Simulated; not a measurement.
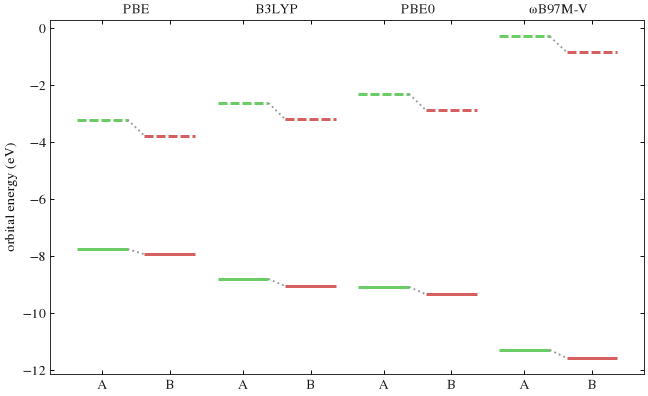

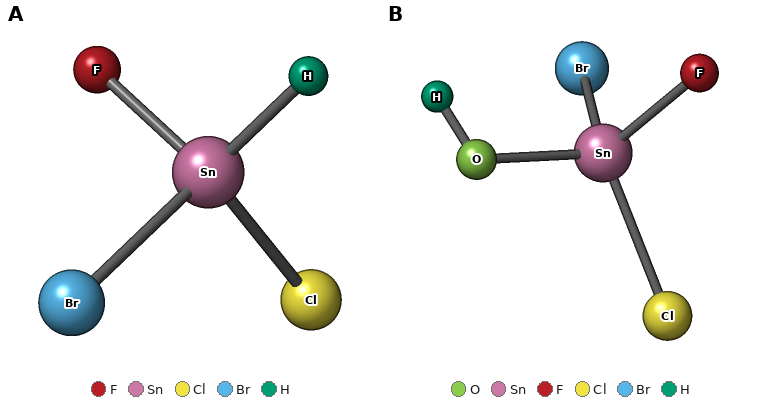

One change: A, SnHBrClF (SMILES [F][Sn@H]([Cl])[Br]), becomes B, SnHOBrClF (SMILES [OH][Sn@@]([F])([Cl])[Br]). H on Sn is replaced by OH. HOMO (solid) and LUMO (dashed) computed in def2-TZVPP at PBE0-D4/def2-TZVP geometries, both minima by their frequencies, gas phase.

Q: What does the change do to HOMO and LUMO?

A: PBE: the HOMO falls by 0.18 eV, the LUMO falls by 0.57 eV, and the separation goes from 4.55 to 4.16 eV. B3LYP: the HOMO falls by 0.25 eV, the LUMO falls by 0.57 eV, and the separation goes from 6.18 to 5.86 eV. PBE0: the HOMO falls by 0.26 eV, the LUMO falls by 0.57 eV, and the separation goes from 6.78 to 6.46 eV. ωB97M-V: the HOMO falls by 0.28 eV, the LUMO falls by 0.55 eV, and the separation goes from 11.01 to 10.74 eV.

Q: Do the functionals agree on the effect?

A: They agree on the direction for both levels; the HOMO shift lies between −0.28 and −0.18 eV and the LUMO shift between −0.57 and −0.55 eV, while the separations themselves differ by up to 6.6 eV between functionals.

Known limits of this run: core potentials past krypton; spin-orbit coupling is left out, and with Sn it can shift these values.
